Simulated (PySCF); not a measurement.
```xyz
5
charge 1, multiplicity 1
V     0.0000    0.0000    0.0000
F     1.3340   -0.0018   -0.9394
F    -0.0023    1.3345    0.9387
F    -1.3304   -0.0028   -0.9445
F    -0.0013   -1.3298    0.9453
```

The computed structure is the end point of a PBE0/def2-SVP optimisation.

Work out the structure from the coordinates.

Formula VF₄⁺. This geometry has Td symmetry. Coordination: 1 V tetrahedral.

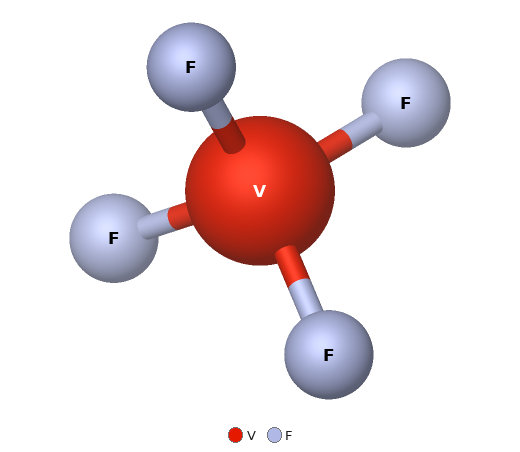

The search tried a few shapes and spins; others may lie lower.

Time and hardware: the run behind this (5 atoms in its input) needed 25 s of wall time on 4 threads (processor not recorded).
